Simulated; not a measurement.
## HfSeS monolayer, Janus: optical mode 5 E to A'' single part against strain, fitted and tested on a withheld row

System: HfSeS monolayer, Janus, 1 Hf, 1 S and 1 Se in the cell.

Method: DFT LDA, scalar-relativistic, plane waves, PAW; PAW set soft_1. Settings shared by all rows: cutoff 420 eV. The width is clamped, so the contraction across the strain that a free sheet shows is left out. These are harmonic frequencies at zero temperature: anharmonic shifts, linewidths and thermal expansion are left out. Spin-orbit coupling is left out, which can matter for the heavy elements here. The starting cell was built on a prototype and not taken from a measurement. The PAW files were made for PBE; the program adapts parts of them to the functional of the run, but their partial waves stay those of PBE, an approximation that was not tested in this session. Only the zone centre was solved, so an instability at another wavevector cannot show here.

Optical modes are counted from below at rest and tracked from member to member by their patterns, and modes that stay within 0.3 cm⁻¹ of each other stand once; the cell is clamped and the atoms are relaxed.

Computed values, one withheld:

| strain (%) | optical mode 5 E to A'' single part (cm⁻¹) |
| --- | --- |
| -3 | 232.11 |
| -2 | 231.63 |
| -1 | 231.15 |
| 0 | 230.74 |
| 1 | ? |
| 2 | 229.86 |
| 3 | 229.41 |
| 4 | 228.95 |
| 5 | 228.48 |

**Question.** What optical mode 5 E to A'' single part should the row at strain = 1 % hold? Fit a suitable law to the other rows.

**Law.** A mode that keeps its pattern shifts smoothly with strain, linearly at first; a cubic holds the slope and its change. In symbols, ω = c0 + c1 x + c2 x² + c3 x³, x in %, with optical mode 5 E to A'' single part in cm⁻¹.

**Fit.** Least squares on 8 rows gives c0 = 230.725, c1 = -0.4376, c2 = 0.0039353 and c3 = -0.0012795.

| strain (%) | computed | fit | computed − fit |
| --- | --- | --- | --- |
| -3 | 232.11 | 232.108 | 0.002 |
| -2 | 231.63 | 231.626 | 0.004 |
| -1 | 231.15 | 231.168 | -0.018 |
| 0 | 230.74 | 230.725 | 0.015 |
| 2 | 229.86 | 229.855 | 0.005 |
| 3 | 229.41 | 229.413 | -0.003 |
| 4 | 228.95 | 228.956 | -0.006 |
| 5 | 228.48 | 228.475 | 0.005 |

At zero strain the mode shifts by -0.438 cm⁻¹, or -0.19 %, for each percent of strain.

**Prediction.** At strain = 1 % the law predicts 230.290 cm⁻¹. The computed value is 230.32 cm⁻¹, 0.030 above the prediction (under 0.1 % of it). The row lies between fitted rows, so this is an interpolation. The miss is 3.3 times the rms residual of the fit, 0.009.

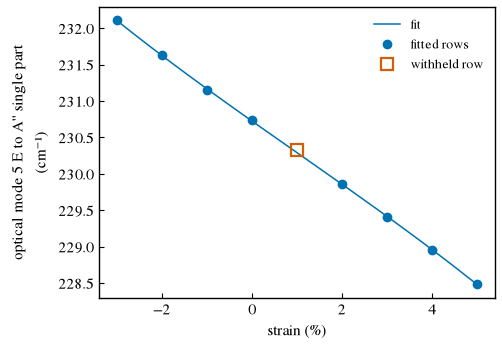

The rows, the fitted law and the withheld row.

Measured cost of this study's runs, whether or not they are used above (LDA, HfSeS, 3 atoms, cutoff 420 eV), all on 8 threads of Arm Neoverse V1, shared host:

| run | k-mesh | runs | wall time |
| --- | --- | --- | --- |
| cell relaxation | 6×6×1 | 1 | 8.2 s |
| cell relaxation | 12×12×1 | 2 | 9.1 to 24 s each |
| DFPT phonons | 12×12×1 | 9 | 59 to 87 s each |
| relaxation of atoms | 12×12×1 | 8 | 32 to 42 s each |

[Hosts, paths, dates, database ids (printed as entryN), source tags and the programs' standing remarks are cut or masked in the printed files.]
